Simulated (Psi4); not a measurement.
Run report: P2H4, geometry relaxation (part 1 of 2)

- system: P2H4
- method: SVWN-RPA/pcseg-1, RKS (Psi4 1.11)

The geometry comes from this level: GFN2-xTB.

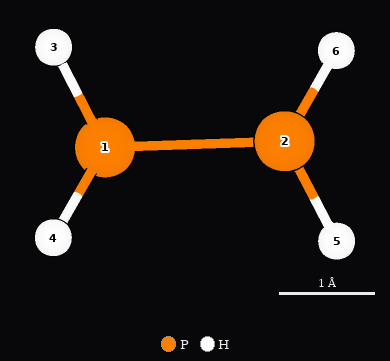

Figure 1. The input geometry (ball-and-stick view, seen at a tilt; atoms are numbered from 1 in the order of the input).

## The input (run_ase.py)
```python
import numpy as np
from ase.calculators.psi4 import Psi4
from ase import Atoms
from ase.optimize import FIRE

atoms = Atoms(['P', 'P', 'H', 'H', 'H', 'H'], positions=[
    [-0.283120, -0.174900, -1.025310],
    [0.283570, 0.173040, 1.022920],
    [-1.638040, 0.064280, -0.786220],
    [-0.441740, -1.549570, -0.845880],
    [1.639250, -0.062150, 0.789640],
    [0.440080, 1.549300, 0.844850],
])
calc = Psi4(atoms=atoms, method='svwn', basis='pcseg-1', memory='1600MB', num_threads=1, charge=0, multiplicity=1, label='calc')
atoms.calc = calc

opt = FIRE(atoms)
done = opt.run(fmax=0.01, steps=60)
print('converged:', done)
for s, p in zip(atoms.symbols, atoms.positions):
    print(f'{s:2s} {p[0]:12.6f} {p[1]:12.6f} {p[2]:12.6f}')
```

Hardware: 1 thread of Intel Xeon (Granite Rapids), 16 GiB of memory available, shared host.

Command:
```bash
python run_ase.py
```

## Output
```
gradient() will perform analytic gradient computation.

   => Loading Basis Set <=

    Name: PCSEG-1
    Role: ORBITAL
    Keyword: BASIS

         ---------------------------------------------------------
                                   SCF
                              RKS Reference
                        1 Threads,   1525 MiB Core
         ---------------------------------------------------------

  ==> Geometry <==

    Molecular point group: c1
    Full point group: C1

    Geometry (in Angstrom), charge = 0, multiplicity = 1:

       Center              X                  Y                   Z               Mass
    ------------   -----------------  -----------------  -----------------  -----------------
         P           -0.290074602488    -0.177499167745    -1.066732746324    30.973761998420
         P            0.290138060094     0.177412659165     1.066728052288    30.973761998420
         H           -1.688789434701     0.060222921327    -0.812118941302     1.007825032230
         H           -0.461725706903    -1.595333313541    -0.871650947632     1.007825032230
         H            1.689421597126    -0.057708867337     0.812788763907     1.007825032230
         H            0.459143284542     1.595477951358     0.871125388097     1.007825032230

  Running in c1 symmetry.

  Rotational constants: A =      2.09380  B =      0.19255  C =      0.19142 [cm^-1]
  Rotational constants: A =  62770.46349  B =   5772.55230  C =   5738.76821 [MHz]
  Nuclear repulsion =   87.954664137554602

  Charge       = 0
  Multiplicity = 1
  Electrons    = 34
  Nalpha       = 17
  Nbeta        = 17

  ==> Algorithm <==

  SCF Algorithm Type is DF.
  DIIS enabled.
  MOM disabled.
  Fractional occupation disabled.
  Guess Type is SAD.
  Energy threshold   = 1.00e-08
  Density threshold  = 1.00e-08
  Integral threshold = 1.00e-12

  ==> Primary Basis <==

  Basis Set: PCSEG-1
    Blend: PCSEG-1
    Number of shells: 28
    Number of basis functions: 56
    Number of Cartesian functions: 58
    Spherical Harmonics?: true
    Max angular momentum: 2

  ==> DFT Potential <==

   => LibXC <=

    Version 7.1.2

   => Composite Functional: SVWN <=

    Slater exchange
    Vosko, Wilk & Nusair (VWN5_RPA)

    Deriv               =              1
    GGA                 =          FALSE
    Meta                =          FALSE

    Exchange Hybrid     =          FALSE
    MP2 Hybrid          =          FALSE

   => Exchange Functionals <=

    1.0000         XC_LDA_X

   => Correlation Functionals <=

    1.0000   XC_LDA_C_VWN_RPA

   => LibXC Density Thresholds  <==

    XC_LDA_C_VWN_RPA:  1.00E-15
    XC_LDA_X:  1.00E-15

   => Molecular Quadrature <=

    Radial Scheme          =       TREUTLER
    Pruning Scheme         =           NONE
    Nuclear Scheme         =       TREUTLER

    Blocking Scheme        =         OCTREE
    BS radius alpha        =              1
    Pruning alpha          =              1
    Radial Points          =             75
    Spherical Points       =            302
    Total Points           =         130247
    Total Blocks           =           1029
    Max Points             =            256
    Max Functions          =             55
    Weights Tolerance      =       1.00E-15

   => Loading Basis Set <=

    Name: (PCSEG-1 AUX)
    Role: JKFIT
    Keyword: DF_BASIS_SCF

  ==> Integral Setup <==

  DFHelper Memory: AOs need 0.009 GiB; user supplied 1.074 GiB.
  SCF_SUBTYPE=INCORE selected. In-core MEM_DF algorithm will be used.
  Using in-core AOs.

  ==> MemDFJK: Density-Fitted J/K Matrices <==

    J tasked:                   Yes
    K tasked:                    No
    wK tasked:                   No
    Memory [MiB]:              1099
    Algorithm:                 Core
    Schwarz Cutoff:           1E-12
    Mask sparsity (%):       0.0638
    Fitting Condition:        1E-10

   => Auxiliary Basis Set <=

  Basis Set: (PCSEG-1 AUX)
    Blend: DEF2-UNIVERSAL-JKFIT
    Number of shells: 100
    Number of basis functions: 328
    Number of Cartesian functions: 390
    Spherical Harmonics?: true
    Max angular momentum: 4

  Cached 100.0% of DFT collocation blocks in 0.044 [GiB].

  Minimum eigenvalue in the overlap matrix is 8.9154024943E-03.
  Reciprocal condition number of the overlap matrix is 1.9769159632E-03.
    Using symmetric orthogonalization.

  ==> Pre-Iterations <==

  SCF Guess: Superposition of Atomic Densities via on-the-fly atomic UHF (no occupation information).

   -------------------------
    Irrep   Nso     Nmo
   -------------------------
     A         56      56
   -------------------------
    Total      56      56
   -------------------------

  ==> Iterations <==

                           Total Energy        Delta E     RMS |[F,P]|

   @DF-RKS iter SAD:  -682.95184491521877   -6.82952e+02   0.00000e+00
   @DF-RKS iter   1:  -683.08372451391847   -1.31880e-01   6.47932e-03 ADIIS/DIIS
   @DF-RKS iter   2:  -683.06078932817729    2.29352e-02   7.53731e-03 ADIIS/DIIS
   @DF-RKS iter   3:  -683.19384418800962   -1.33055e-01   8.24132e-04 ADIIS/DIIS
   @DF-RKS iter   4:  -683.19563230673828   -1.78812e-03   9.80303e-05 DIIS
   @DF-RKS iter   5:  -683.19565550833283   -2.32016e-05   2.32461e-05 DIIS
   @DF-RKS iter   6:  -683.19565686853514   -1.36020e-06   4.17523e-06 DIIS
   @DF-RKS iter   7:  -683.19565690714671   -3.86116e-08   4.69863e-07 DIIS
   @DF-RKS iter   8:  -683.19565690773447   -5.87761e-10   3.53981e-08 DIIS
   @DF-RKS iter   9:  -683.19565690773368    7.95808e-13   3.33658e-08 DIIS
   @DF-RKS iter  10:  -683.19565690773777   -4.09273e-12   4.59772e-09 DIIS
  Energy and wave function converged.

  ==> Post-Iterations <==

   Electrons on quadrature grid:
      Ntotal   =   34.0000046947 ; deviation = 4.695e-06

    Orbital Energies [Eh]
    ---------------------

    Doubly Occupied:

       1A    -75.992315     2A    -75.992304     3A     -6.294494
       4A     -6.294480     5A     -4.546224     6A     -4.546011
       7A     -4.545773     8A     -4.545767     9A     -4.541494
      10A     -4.541443    11A     -0.646547    12A     -0.552259
      13A     -0.392092    14A     -0.345315    15A     -0.333216
      16A     -0.313746    17A     -0.235543

    Virtual:

      18A     -0.063865    19A     -0.039851    20A     -0.039807
      21A     -0.025467    22A      0.015419    23A      0.136428
      24A      0.150164    25A      0.181199    26A      0.186341
      27A      0.213227    28A      0.226972    29A      0.376746
      30A      0.380999    31A      0.389939    32A      0.404164
      33A      0.431360    34A      0.435287    35A      0.447706
      36A      0.487774    37A      0.508556    38A      0.641150
      39A      0.651065    40A      0.657581    41A      0.686799
      42A      0.853060    43A      0.883608    44A      0.939378
      45A      1.720870    46A      1.724400    47A      1.772445
      48A      1.789382    49A      1.835850    50A      1.895677
      51A      1.908489    52A      1.913448    53A      2.334452
      54A      2.337257    55A      2.425147    56A      2.433681

    Final Occupation by Irrep:
              A
    DOCC [    17 ]
    NA   [    17 ]
    NB   [    17 ]

  @DF-RKS Final Energy:  -683.19565690773777

   => Energetics <=

    Nuclear Repulsion Energy =             87.9546641375546017
    One-Electron Energy =               -1121.5487467118168752
    Two-Electron Energy =                 396.4032823203743305
    DFT Exchange-Correlation Energy =     -46.0048566538497923
    Empirical Dispersion Energy =           0.0000000000000000
    VV10 Nonlocal Energy =                  0.0000000000000000
    Total Energy =                       -683.1956569077377708

Computation Completed

Properties will be evaluated at   0.000000,   0.000000,   0.000000 [a0]

Properties computed using the SCF density matrix

 Multipole Moments:

 ------------------------------------------------------------------------------------
     Multipole            Electronic (a.u.)      Nuclear  (a.u.)        Total (a.u.)
 ------------------------------------------------------------------------------------

 L = 1.  Multiply by 2.5417464519 to convert [e a0] to [Debye]
 Dipole X            :          0.0016821           -0.0018867           -0.0002046
 Dipole Y            :         -0.0022925            0.0025720            0.0002796
 Dipole Z            :         -0.0001347            0.0001396            0.0000048
 Magnitude           :                                                    0.0003465

 ------------------------------------------------------------------------------------

	total time  =          1 seconds =       0.02 minutes

         ------------------------------------------------------------
                                   SCF GRAD
         ------------------------------------------------------------

  ==> Geometry <==

    Molecular point group: c1
    Full point group: C1

    Geometry (in Angstrom), charge = 0, multiplicity = 1:

       Center              X                  Y                   Z               Mass
    ------------   -----------------  -----------------  -----------------  -----------------
         P           -0.290074602488    -0.177499167745    -1.066732746324    30.973761998420
         P            0.290138060094     0.177412659165     1.066728052288    30.973761998420
         H           -1.688789434701     0.060222921327    -0.812118941302     1.007825032230
         H           -0.461725706903    -1.595333313541    -0.871650947632     1.007825032230
         H            1.689421597126    -0.057708867337     0.812788763907     1.007825032230
         H            0.459143284542     1.595477951358     0.871125388097     1.007825032230

  Nuclear repulsion =   87.954664137554602

  ==> Basis Set <==

  Basis Set: PCSEG-1
    Blend: PCSEG-1
    Number of shells: 28
    Number of basis functions: 56
    Number of Cartesian functions: 58
    Spherical Harmonics?: true
    Max angular momentum: 2

  ==> DFJKGrad: Density-Fitted SCF Gradients <==

    Gradient:                    1
    J tasked:                  Yes
    K tasked:                   No
    wK tasked:                  No
    Integrals threads:           1
    Memory [MiB]:             1144
    Schwarz Cutoff:          1E-12
    Fitting Condition:       1E-10

   => Auxiliary Basis Set <=

  Basis Set: (PCSEG-1 AUX)
    Blend: DEF2-UNIVERSAL-JKFIT
    Number of shells: 100
    Number of basis functions: 328
    Number of Cartesian functions: 390
    Spherical Harmonics?: true
    Max angular momentum: 4

  ==> DFT Potential <==

   => LibXC <=

    Version 7.1.2

   => Composite Functional: SVWN <=

    Slater exchange
    Vosko, Wilk & Nusair (VWN5_RPA)

    Deriv               =              1
    GGA                 =          FALSE
    Meta                =          FALSE

    Exchange Hybrid     =          FALSE
    MP2 Hybrid          =          FALSE

   => Exchange Functionals <=

    1.0000         XC_LDA_X

   => Correlation Functionals <=

    1.0000   XC_LDA_C_VWN_RPA

   => LibXC Density Thresholds  <==

    XC_LDA_C_VWN_RPA:  1.00E-15
    XC_LDA_X:  1.00E-15

   => Molecular Quadrature <=

    Radial Scheme          =       TREUTLER
    Pruning Scheme         =           NONE
    Nuclear Scheme         =       TREUTLER

    Blocking Scheme        =         OCTREE
    BS radius alpha        =              1
    Pruning alpha          =              1
    Radial Points          =             75
    Spherical Points       =            302
    Total Points           =         130247
    Total Blocks           =           1029
    Max Points             =            256
    Max Functions          =             55
    Weights Tolerance      =       1.00E-15

  -Total Gradient:
     Atom            X                  Y                   Z
    ------   -----------------  -----------------  -----------------
       1        0.000130124397     0.000100771185    -0.000072017099
       2       -0.000130965167    -0.000098486645     0.000070429964
       3        0.000047627777    -0.000011189211     0.000105079182
       4        0.000001280007     0.000039139546     0.000084941174
       5       -0.000042187052     0.000015202338    -0.000082137482
       6       -0.000005832590    -0.000045502618    -0.000106299318

	total time  =          0 seconds =       0.00 minutes
```

## Standard output
```
Step     Time          Energy          fmax
FIRE:    0 19:18:53   -18590.567359        1.645743
FIRE:    1 19:18:55   -18590.640209        0.971596
FIRE:    2 19:18:56   -18590.681418        0.376492
FIRE:    3 19:18:58   -18590.682258        0.352296
FIRE:    4 19:18:59   -18590.683757        0.306084
FIRE:    5 19:19:00   -18590.685621        0.242221
FIRE:    6 19:19:02   -18590.687535        0.167211
FIRE:    7 19:19:03   -18590.689288        0.149664
FIRE:    8 19:19:05   -18590.690834        0.157619
FIRE:    9 19:19:06   -18590.692272        0.158270
FIRE:   10 19:19:07   -18590.693872        0.146264
FIRE:   11 19:19:09   -18590.695666        0.118883
FIRE:   12 19:19:10   -18590.697469        0.092916
FIRE:   13 19:19:11   -18590.698890        0.081047
FIRE:   14 19:19:13   -18590.699629        0.068190
FIRE:   15 19:19:14   -18590.699722        0.069847
FIRE:   16 19:19:16   -18590.699773        0.066896
FIRE:   17 19:19:17   -18590.699866        0.061359
FIRE:   18 19:19:18   -18590.699981        0.053856
FIRE:   19 19:19:20   -18590.700100        0.045418
FIRE:   20 19:19:21   -18590.700204        0.037529
FIRE:   21 19:19:22   -18590.700288        0.031824
FIRE:   22 19:19:24   -18590.700356        0.038843
FIRE:   23 19:19:25   -18590.700424        0.045089
FIRE:   24 19:19:27   -18590.700502        0.045466
FIRE:   25 19:19:28   -18590.700592        0.038650
FIRE:   26 19:19:29   -18590.700677        0.026418
FIRE:   27 19:19:31   -18590.700724        0.020547
FIRE:   28 19:19:32   -18590.700721        0.029024
FIRE:   29 19:19:33   -18590.700725        0.027490
FIRE:   30 19:19:35   -18590.700730        0.024517
```

Run time: the Psi4 run behind this (6 atoms in its input) needed 49 s on one thread of Intel Xeon 6975P-C (Granite Rapids). The machine was shared with other jobs, which can slow a run.
